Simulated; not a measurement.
# SnPb (model cell, started as rocksalt type): a soft mode frozen in, part 3 of 3

Aim: this structure of SnPb (model cell, started as rocksalt type) is to be tested for unstable modes, and one is followed downhill.

DFT PBEsol, scalar-relativistic, plane waves, PAW; PAW set soft_1.

So far. Step 5 (Energy along the mode, all amplitudes (two of the runs …): The lowest of the steps tried is the last one, at 0.6 Å, 26.5 meV/atom below the parent; the bottom of the well need not coincide with a step. Step 7 (The new phase in its own primitive cell): The largest force component left is 0.14 meV/Å and the pressure is 0.000 GPa, within the tolerances set. The cell now holds 29.11 Å³/atom. The relaxed cell has a, b, c = 6.216, 6.630, 5.650 Å (conventional setting).

The structure was built from a prototype and need not be the compound's stable phase.

## Step 8: Modes of the new phase, k-mesh 10×10×8

A relaxed structure may still be a saddle point, so its zone-centre modes are computed. No field response is asked, since the mesh shows no gap.

Contents of input.yaml:

```yaml
crystal:
  lattice:
    - [3.1079760956, -3.3150880105, 0.0]
    - [3.1079760956, 3.3150880105, 0.0]
    - [0.0, 0.0, 5.6498274491]
  atoms:
    - { symbol: Pb, position: [0.1331400461, 0.8668599539, 0.25] }
    - { symbol: Pb, position: [0.8668599539, 0.1331400461, 0.75] }
    - { symbol: Sn, position: [0.3843849545, 0.6156150455, 0.75] }
    - { symbol: Sn, position: [0.6156150455, 0.3843849545, 0.25] }
kpoints:
  mp_grid: { grid: [10, 10, 8] }
hamiltonian:
  xc: pbesol
  pseudopotentials: { kind: paw, paw: { folder: soft_1 }, xc_functional: pbe }
scf:
  occupations: { method: methfessel_paxton, width: 0.2 }
output:
  eigenvalues: true
phonons:
  method: dfpt
```

Command:

```bash
dft run input.yaml --threads 4 --pin off --max-ram 10240MiB --backend cpu --events-out ev --progress --plain --runs-dir out
```

Numbers of over 12 decimals in the logs are rounded to 6 here.

Output:

```text
zone centre: on kpoints.mp_grid the ground state, and the responses unless they are solved on pairs of k-points, stand on 155 of the mesh's 800 k-points, reduced under 4 symmetry operations, with k and −k counted as one. Each operation leaves every solved displacement unchanged or reverses it
[...]
Crystal: 4 atoms, lattice volume = 116.423 Å³
Basis set: ecut = 420 eV, 2275 PW (Γ), exchange–correlation on 64×64×80 points (8 copies of the dense FFT grid, shifted against one another)
Bands: 34, of which v1, the nominal top of the filled ones, is band 28 counted from 1 (27 counted from 0)
Symmetry: 8 space group operations
k-points: 155 of 800 (irreducible under 4 space group operations, time reversal used)
[...]
SCF iter   1: F=—  HF=-35414.326814 eV  |F-HF|=—  |Δ(HF+E_count)|=         —  Δρ=2.26e-2  dr2=1.69e0  ethr=3.10e-3  ⟨swp⟩=7.4  Hψ=24770  notcnv=0
[...]
SCF iter  11: F=-35413.752564 eV  HF=-35413.752564 eV  |F-HF|=1.46e-11  |Δ(HF+E_count)|=  7.28e-12  S|Δr|=    0.00e0  Δρ=5.63e-8  dr2=5.17e-12  ethr=1.00e-12  ⟨swp⟩=11.2  Hψ=29844  notcnv=0
SCF 1 converged in 11 iterations: F = -35413.752564 eV  dr2 = 5.17e-12
[...]
DFPT response loops at Γ: preconditioner auto → Kerker (q_TF=auto, 2.415 Å⁻¹) (partly filled bands, converged f_vac=0.000); β = 1.00, the filter's whole step (`scf.mixing.beta` (0.50) is not read by the response loops under this deck's `scf.mixing.preconditioner`; to damp them name `kerker` or `kerker_dos`, under which they read `scf.mixing.beta`, and type it under 1.00, their step now; both keys bind the ground state too); Broyden in place of MSR1
SCF converged after 11 iterations
[...]
Free energy (F): -35413.752564 eV
[...]
Internal energy: -35413.752145 eV  (E = F + TS)
E sigma→0 (E₀):  -35413.752459 eV
Entropy (-TS):   -0.000418 eV (-0.105 meV/atom)
Fermi energy:    10.503934 eV
[...]
--- Band table (eV; the first three rows and the last of 155) ---
  k-point 0: bands = [... 24 lower, 6.1972, 8.9333, 8.9498, 10.7970, 10.8104, 12.6382, 12.6796, 13.7004, ... 2 higher]
  k-point 1: bands = [... 24 lower, 6.8430, 8.9500, 8.9655, 10.2463, 10.2588, 13.3289, 13.3583, 13.8058, ... 2 higher]
  k-point 2: bands = [... 24 lower, 8.0988, 8.9919, 9.0044, 9.4152, 9.4179, 14.0454, 14.4060, 14.4318, ... 2 higher]
  k-point 154: bands = [... 24 lower, 6.1992, 6.1992, 7.1378, 7.1378, 13.7643, 13.7643, 14.2842, 14.2842, ... 2 higher]
--- Phonons (Γ-DFPT): 6 representative perturbations + reference, on 155 of 800 k-points (Σ response iterations 18) ---
  k mesh reduced under 4 symmetry operations, with k and −k counted as one. Each operation leaves every solved displacement unchanged or reverses it
  ASR residual: 6.383e-5 → 0.000e0 eV/Å²; symmetrization residual: 6.371e-5 eV/Å²
  ASR residual per site (eV/Å²): 5.17e-5 5.17e-5 6.38e-5 6.38e-5
  Γ frequencies (cm⁻¹): -19.29 0.00 0.00 0.00 46.06 63.13 64.76 76.70 83.65 101.80 110.77 111.98
  non-analytic LO–TO correction: not included (Born effective charges unavailable; polar crystals: no LO–TO splitting at Γ)
```

The job ended after 1.8 min (4 threads of Arm Neoverse V1, shared host; peak memory 2 GiB; 6.9 min of CPU time).

Numbers from this step:

```yaml
sum_rule_residual_before_enforcement: 6.38e-5 eV/Å²
point_group: mmm
highest_optical_mode_at_the_zone_centre_no_lo_to_term: 112.0 cm⁻¹
lowest_optical_zone_centre_mode: -19.29 cm⁻¹
```

Patterns of degenerate modes are one choice out of their space. Modes at Γ, with each element's share of the kinetic energy (negative means imaginary):

| mode | frequency (cm⁻¹) | symmetry | Pb % | Sn % |
| --- | --- | --- | --- | --- |
| 1 | -19.3 | B1g | 62 | 38 |
| 2 | 0.0 | acoustic | 64 | 36 |
| 3 | 0.0 | acoustic | 64 | 36 |
| 4 | 0.0 | acoustic | 64 | 36 |
| 5 | 46.1 | Ag | 77 | 23 |
| 6 | 63.1 | B3g | 73 | 27 |
| 7 | 64.8 | B1u | 36 | 64 |
| 8 | 76.7 | B2u | 36 | 64 |
| 9 | 83.7 | Ag | 23 | 77 |
| 10 | 101.8 | B3g | 27 | 73 |
| 11 | 110.8 | B1g | 38 | 62 |
| 12 | 112.0 | B3u | 36 | 64 |

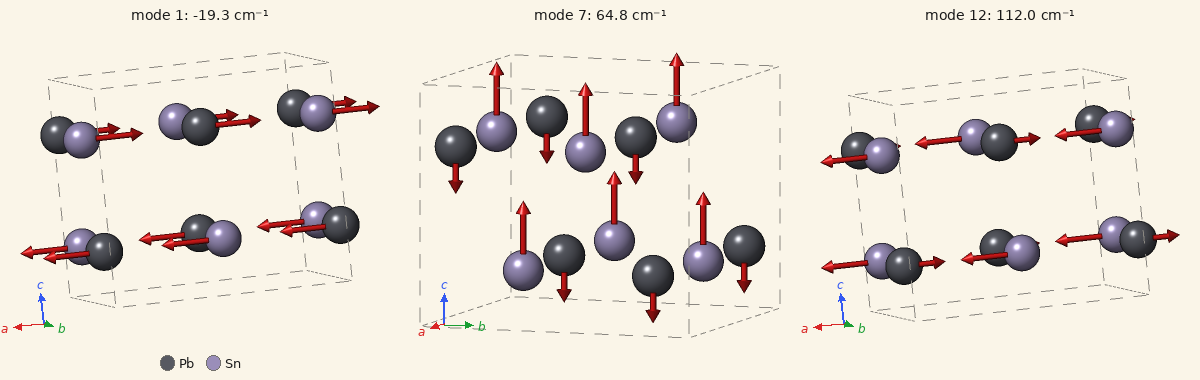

Displacement patterns of modes 1, 7 and 12 at Γ; arrows are exaggerated. Some periodic images of atoms are drawn too.

Before it was imposed, the acoustic sum rule was missed by 6.4e-5 eV/Å². Small misses are needed for a sound result but don't prove that mesh and cutoff are converged. The lowest optical mode is imaginary, 19.3i cm⁻¹, so the energy falls along it.

## Step 9: Results

- unstable mode of the parent: q = (0, -0.5, -0.5), 23i cm⁻¹
- depth at the lowest point sampled: 26.5 meV/atom
- largest atomic shift at that point: 0.6 Å
- space group reached (within 0.01 Å): Cmcm
- energy gained over the parent (first relaxation, on the mesh of the frozen mode): 76.2 meV/atom
- volume per atom, phase reached: 29.1 Å³
- lowest optical zone-centre mode, phase reached: -19.3 cm⁻¹
- highest optical mode at the zone centre (no LO-TO term), phase reached: 112 cm⁻¹

In words: Along this mode the structure falls into Cmcm, 76.2 meV/atom below the parent. At the parent's cell the well is 26.46 meV/atom deep on the steps tried, with its lowest point at a shift of 0.6 Å. That is the last step tried, so the steps alone don't bracket the bottom of the well. Relaxing atoms and cell changes the gain by +49.70 meV/atom against the lowest step (energies at zero smearing). Most of the total comes from this relaxation. The new phase still has an imaginary mode at the zone centre of its cell, so it is a saddle point on the way to a lower structure. Of the 4 patterns followed to their end from this parent, this one ends 47.9 meV/atom above the lowest, P4/mmm. Each path keeps the symmetry of its pattern, so a lower phase may lie along a pattern not tried. With no gap, or one that is small against the smearing, the frequencies hang on the k mesh and the smearing, most of all near Kohn anomalies. Spin-orbit coupling is left out, which can matter for the heavy elements here. The PAW files were made for PBE and serve the other functionals too. A phonon run warned that its eigensolver left some bands unconverged in a pass. The starting cell was built on a prototype and not taken from a measurement, so the phase need not exist.

[Logs are printed without paths, hosts, clocks, repeated set-up lines and the standing remarks that a program may print on its own settings, such as how far it seeks lower states.]

[Hosts, paths, dates, database ids (printed as entryN), source tags and the programs' standing remarks are cut or masked in the printed files.]
